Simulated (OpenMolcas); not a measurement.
# A workflow on LiH (SMILES [LiH])

Wanted: the energy (UHF/6-31G**), then the energy (CASSCF(2,2)/6-31G**), then the energy (CASPT2(2,2)/6-31G**), then a single-point energy (SC-NEVPT2(2,2)/6-31G**), then a single-point energy (MRCI(2,2)/6-31G**) of LiH. 

The calculation is run with OpenMolcas 26.06.

1 further run of the same task is left out (it didn't finish).

## Step 1: Starting point

The species is LiH (2 atoms), meant as a singlet with charge 0. SMILES: `[LiH]`. The Li1–H2 distance was set to 3.989 Å, away from the relaxed value.

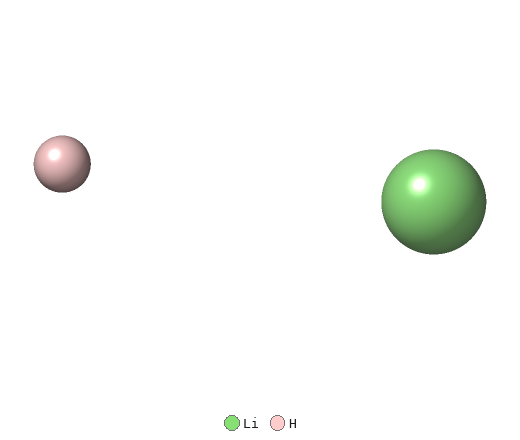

The structure, seen from a chosen angle (lithium green, hydrogen pink).

## Step 2: A single-point energy at UHF/6-31G(d,p) (spherical functions) (run 1)

geom.xyz

```xyz
2

Li     0.000000     0.000000    -2.393500
H      0.000000     0.000000     1.595700
```

step1.input

```
&GATEWAY
 BASLIB=$CurrDir
 COORD=geom.xyz
 BASIS=6-31Gss
 GROUP=NoSym

&SEWARD

&SCF
 UHF
 SCRAMBLE=0.25
 PRORBITALS=1 1
```

The basis set 6-31G** is read from a file made from the Basis Set Exchange's data (not shown).

Launch:

```console
export MOLCAS_MEM=1860
pymolcas step1.input > step1.log
```

Log:

```text
--- Start Module: gateway ---
[...]
--- Stop Module: gateway /rc=_RC_ALL_IS_WELL_ ---
--- Start Module: seward ---
[...]
      Basis functions           19
--- Stop Module: seward /rc=_RC_ALL_IS_WELL_ ---
--- Start Module: scf ---
[...]
       Convergence after  15 Iterations
[...]
::    Total SCF energy                                 -7.9303415963
[...]
      Total spin, S                                     0.6090888851
[...]
      Total electronic charge=    4.000000
      Total            charge=   -0.000000
[...]
      Dipole Moment (debye):
      Origin of the operator (angstrom)=    0.0000    0.0000   -1.8924
                   X=  5.2779E-06               Y=  8.5436E-06               Z= -2.5832E-01           Total=  2.5832E-01
      Quadrupole Moment (debye*angstrom):
[...]
--- Stop Module: scf /rc=_RC_ALL_IS_WELL_ ---
[...]
```

Wall time 1.8 s (1 thread of Arm Neoverse V1, shared host); peak memory 0.37 GiB.

## Step 3: A single-point energy at CASSCF(2,2)/6-31G(d,p) (spherical functions) (run 2)

geom.xyz is that of step 2.

step2.input

```
&gateway
 baslib=$CurrDir
 coord=geom.xyz
 basis=6-31Gss
 group=NoSym

&seward

&rasscf
 fileorb=$CurrDir/step1.UnaOrb
 spin=1
 nactel=2 0 0
 inactive=1
 ras2=2
 orblisting=Nothing
 orbappear=Compact
```

The basis set 6-31G** is read from a file made from the Basis Set Exchange's data (not shown).

Launch:

```console
export MOLCAS_MEM=1860
pymolcas step2.input > step2.log
```

Log:

```text
--- Start Module: gateway ---
[...]
--- Stop Module: gateway /rc=_RC_ALL_IS_WELL_ ---
--- Start Module: seward ---
[...]
      Basis functions           19
--- Stop Module: seward /rc=_RC_ALL_IS_WELL_ ---
--- Start Module: rasscf ---
[...]
      Number of active orbitals                  2
[...]
      Spin quantum number                      0.0
[...]
      Active orbitals                            2
[...]
      Number of CSFs                             3
[...]
      Number of root(s) required                 1
[...]
      Convergence after 13 iterations
[...]
      printout of CI-coefficients larger than  0.05 for root  1
      energy=      -7.932615
      conf/sym  11     Coeff  Weight
             1  20  -0.81173 0.65891
             3  02   0.58403 0.34109
      Natural orbitals and occupation numbers for root  1
      sym 1:   1.317822   0.682178
      ************************************************************************************************************************
      *                                                    Final results                                                     *
[...]
::    RASSCF root number  1 Total energy:     -7.93261482
[...]
      Total electronic charge=    4.000000
      Total            charge=   -0.000000
[...]
      Dipole Moment (debye):
      Origin of the operator (angstrom)=    0.0000    0.0000   -1.8924
                   X=  9.6791E-06               Y=  1.5667E-05               Z= -1.2686E+00           Total=  1.2686E+00
      Quadrupole Moment (debye*angstrom):
[...]
--- Stop Module: rasscf /rc=_RC_ALL_IS_WELL_ ---
[...]
```

It took 1.7 s on 1 thread of Arm Neoverse V1, shared host; peak memory 0.37 GiB.

## Step 4: The energy at CASPT2(2,2)/6-31G(d,p) (spherical functions) (run 3)

geom.xyz is that of step 3.

step3.inp

```
>>> EXPORT MOLCAS_PRINT=2

&gateway
 baslib=$CurrDir
 coord=geom.xyz
 basis=6-31Gss
 group=NoSym

&seward

&rasscf
 fileorb=$CurrDir/step2.RasOrb
 spin=1
 nactel=2 0 0
 inactive=1
 ras2=2
 orblisting=Nothing
 orbappear=Compact

&caspt2
 imaginary=0.1
 frozen=0
```

The basis set 6-31G** is read from a file made from the Basis Set Exchange's data (not shown).

Launch:

```console
export MOLCAS_MEM=1860
pymolcas step3.inp > step3.log
```

Log:

```text
--- Start Module: gateway ---
[...]
--- Stop Module: gateway /rc=_RC_ALL_IS_WELL_ ---
[...]
      Basis functions           19
[...]
--- Start Module: rasscf ---
[...]
      Number of active orbitals                  2
[...]
      Spin quantum number                      0.0
[...]
      Active orbitals                            2
[...]
      Number of CSFs                             3
[...]
      Number of root(s) required                 1
[...]
      Convergence after  4 iterations
[...]
      printout of CI-coefficients larger than  0.05 for root  1
      energy=      -7.932615
      conf/sym  11     Coeff  Weight
             1  20  -0.81173 0.65891
             3  02   0.58403 0.34109
      Natural orbitals and occupation numbers for root  1
      sym 1:   1.317820   0.682180
      ************************************************************************************************************************
      *                                                    Final results                                                     *
[...]
::    RASSCF root number  1 Total energy:     -7.93261482
[...]
      Total electronic charge=    4.000000
      Total            charge=   -0.000000
[...]
      Dipole Moment (debye):
      Origin of the operator (angstrom)=    0.0000    0.0000   -1.8924
                   X=  5.2490E-06               Y=  8.4964E-06               Z= -1.2686E+00           Total=  1.2686E+00
      Quadrupole Moment (debye*angstrom):
[...]
--- Stop Module: rasscf /rc=_RC_ALL_IS_WELL_ ---
--- Start Module: caspt2 ---
[...]
 ###    WARNING: User changed nr of frozen orbitals.                         ###
 ###############################################################################
[...]
      E2 (Variational):          -0.0005568696
      Total energy:              -7.9331716936
[...]
      Reference weight:           0.99979
[...]
::    CASPT2 Root  1     Total energy:     -7.93317169
[...]
--- Stop Module: caspt2 /rc=_RC_ALL_IS_WELL_ ---
[...]
```

Run time: 1.6 s. Hardware: 1 thread of Arm Neoverse V1, shared host; peak memory 0.37 GiB.

## Step 5: A single-point energy at SC-NEVPT2(2,2)/6-31G(d,p) (spherical functions) (run 4)

geom.xyz is that of step 4.

step4.input

```
&gateway
 baslib = $CurrDir
 coord = geom.xyz
 basis = 6-31Gss
 group = NoSym

&seward

&rasscf
 fileorb = $CurrDir/step2.RasOrb
 spin = 1
 nactel = 2 0 0
 inactive = 1
 ras2 = 2
 orblisting = Nothing
 orbappear = Compact

&caspt2
 sc-nevpt2
 frozen = 0
```

The basis set 6-31G** is read from a file made from the Basis Set Exchange's data (not shown).

Launch:

```console
export MOLCAS_MEM=1860
pymolcas step4.input > step4.log
```

Log:

```text
--- Start Module: gateway ---
[...]
--- Stop Module: gateway /rc=_RC_ALL_IS_WELL_ ---
[...]
      Basis functions           19
[...]
--- Start Module: rasscf ---
[...]
      Number of active orbitals                  2
[...]
      Spin quantum number                      0.0
[...]
      Active orbitals                            2
[...]
      Number of CSFs                             3
[...]
      Number of root(s) required                 1
[...]
      Convergence after  4 iterations
[...]
      printout of CI-coefficients larger than  0.05 for root  1
      energy=      -7.932615
      conf/sym  11     Coeff  Weight
             1  20  -0.81173 0.65891
             3  02   0.58403 0.34109
      Natural orbitals and occupation numbers for root  1
      sym 1:   1.317820   0.682180
      ************************************************************************************************************************
      *                                                    Final results                                                     *
[...]
::    RASSCF root number  1 Total energy:     -7.93261482
[...]
      Total electronic charge=    4.000000
      Total            charge=   -0.000000
[...]
      Dipole Moment (debye):
      Origin of the operator (angstrom)=    0.0000    0.0000   -1.8924
                   X=  5.2490E-06               Y=  8.4964E-06               Z= -1.2686E+00           Total=  1.2686E+00
      Quadrupole Moment (debye*angstrom):
[...]
--- Stop Module: rasscf /rc=_RC_ALL_IS_WELL_ ---
--- Start Module: caspt2 ---
[...]
 ###    WARNING: User changed nr of frozen orbitals.                         ###
 ###############################################################################
[...]
      E2 (Variational):          -0.0005140422
[...]
      E2 (Variational):          -0.0005140394
      Total energy:              -7.9331288634
[...]
      Reference weight:           0.99985
[...]
::    SC-NEVPT2 Root  1     Total energy:     -7.93312886
[...]
--- Stop Module: caspt2 /rc=_RC_ALL_IS_WELL_ ---
[...]
```

It took 1.6 s on 1 thread of Arm Neoverse V1, shared host; peak memory 0.37 GiB.

## Step 6: A single-point energy at MRCI(2,2)/6-31G(d,p) (spherical functions) (run 5)

geom.xyz is that of step 5.

step5.inp

```
&GATEWAY
BasLib = $CurrDir
Coord = geom.xyz
Basis = 6-31Gss
Group = NoSym
&SEWARD
&RASSCF
FileOrb = $CurrDir/step2.RasOrb
Spin = 1
Nactel = 2 0 0
Inactive = 1
Ras2 = 2
OrbListing = Nothing
OrbAppear = Compact
&MOTRA
LumOrb
Frozen = 0
&GUGA
Electrons = 4
Spin = 1
Inactive = 1
Active = 2
CIAll = 1
&MRCI
SDCI
```

The basis set 6-31G** is read from a file made from the Basis Set Exchange's data (not shown).

Launch:

```console
export MOLCAS_MEM=1860
pymolcas step5.inp > step5.log
```

Log:

```text
--- Start Module: gateway ---
[...]
--- Stop Module: gateway /rc=_RC_ALL_IS_WELL_ ---
[...]
      Basis functions           19
[...]
      Number of active orbitals                  2
[...]
      Spin quantum number                      0.0
[...]
      Active orbitals                            2
[...]
      Number of CSFs                             3
[...]
      Number of root(s) required                 1
[...]
      Convergence after  4 iterations
[...]
      printout of CI-coefficients larger than  0.05 for root  1
      energy=      -7.932615
      conf/sym  11     Coeff  Weight
             1  20  -0.81173 0.65891
             3  02   0.58403 0.34109
      Natural orbitals and occupation numbers for root  1
      sym 1:   1.317820   0.682180
      ************************************************************************************************************************
      *                                                    Final results                                                     *
[...]
::    RASSCF root number  1 Total energy:     -7.93261482
[...]
      Dipole Moment (debye):
      Origin of the operator (angstrom)=    0.0000    0.0000   -1.8924
                   X=  5.2490E-06               Y=  8.4964E-06               Z= -1.2686E+00           Total=  1.2686E+00
      Quadrupole Moment (debye*angstrom):
[...]
      *** WARNING: Default frozen orbitals is overwritten by user input.
      *** Default values:   1
[...]
--- Start Module: guga ---
[...]
--- Stop Module: guga /rc=_RC_ALL_IS_WELL_ ---
--- Start Module: mrci ---
[...]
       (But an ACPF correction will be computed)
       USE THE DEFAULT ACPF G-VALUE GFAC=  0.50000000000000000
[...]
                      CI ENERGY:    -7.93323068
[...]
                ACPF CORRECTION:    -0.00000008
[...]
      Total electronic charge=    4.000000
      Total            charge=    0.000000
[...]
     ACPF CORRECTION:     -0.00000008
[...]
  CI State   1     Total energy:     -7.93323068     QDav:     -0.00000017     QACPF:     -0.00000008
[...]
--- Stop Module: mrci /rc=_RC_ALL_IS_WELL_ ---
[...]
```

Wall time 1.7 s (1 thread of Arm Neoverse V1, shared host); peak memory 0.37 GiB.

## Step 7: Summary of results

```
                                                     quantity        value
                             run 1, UHF/6-31G**: total energy  -7.93034 Eh
                            run 1, UHF/6-31G**: dipole moment       0.26 D
                              run 1, UHF/6-31G**: HOMO energy     -5.34 eV
                              run 1, UHF/6-31G**: LUMO energy      0.68 eV
                            run 1, UHF/6-31G**: HOMO–LUMO gap      6.02 eV
                                     run 1, UHF/6-31G**: ⟨S²⟩        0.980
                     run 2, CASSCF(2,2)/6-31G**: total energy  -7.93261 Eh
   run 2, CASSCF(2,2)/6-31G**: dipole moment (CASSCF density)       1.27 D
                     run 3, CASPT2(2,2)/6-31G**: total energy  -7.93317 Eh
   run 3, CASPT2(2,2)/6-31G**: dipole moment (CASSCF density)       1.27 D
                  run 4, SC-NEVPT2(2,2)/6-31G**: total energy  -7.93313 Eh
run 4, SC-NEVPT2(2,2)/6-31G**: dipole moment (CASSCF density)       1.27 D
                       run 5, MRCI(2,2)/6-31G**: total energy  -7.93323 Eh
     run 5, MRCI(2,2)/6-31G**: dipole moment (CASSCF density)       1.27 D
```

What this shows: ⟨S²⟩ (run 1, UHF/6-31G**) is 0.98 where a pure singlet has 0.00: the reference is spin-contaminated.
